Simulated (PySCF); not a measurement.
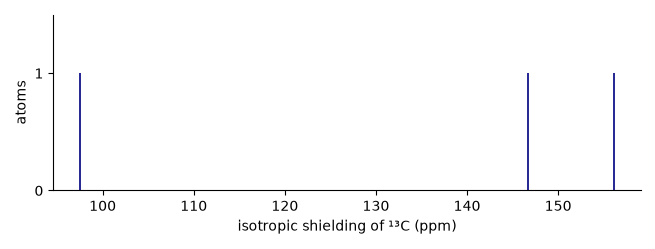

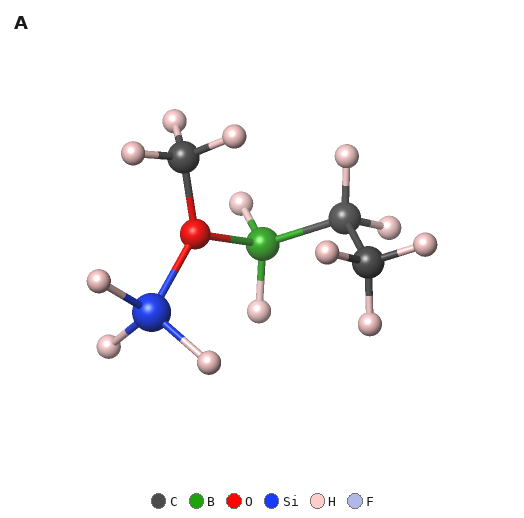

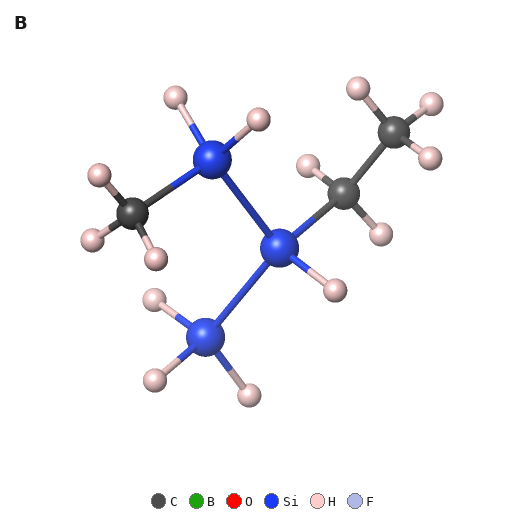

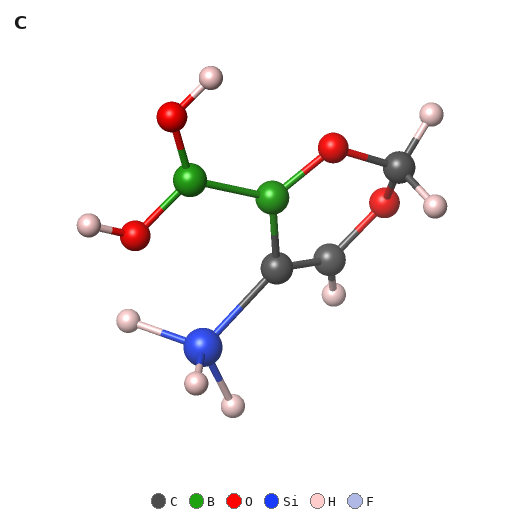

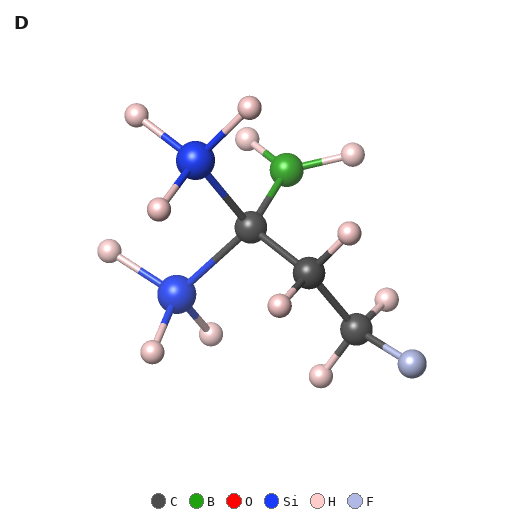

The sticks are computed shieldings of one of the molecules, for one fixed geometry (GFN2-xTB) with near-equal lines merged to their mean. Low shielding means a high chemical shift. Method: GIAO PBE0/pcSseg-1 NMR shielding, non-relativistic, gas phase (PySCF 2.14.0).

Which molecule gives this pattern?

Answer. D, `BC([SiH3])([SiH3])CCF`. Its 3 C atoms give lines at 97.5, 146.6, 156.1 ppm.

The geometry is semi-empirical. Around B, Si such bond lengths and angles can be off by a tenth of an ångström or more and by several degrees, and values that hang on the shape move with them.

Cost: 4 timed runs behind this (PBE0/pcSseg-1 NMR shielding; inputs of 18 to 20 atoms) took 42 to 72 s of wall time each, on one thread of Arm Neoverse N1. The hosts were shared with other jobs.
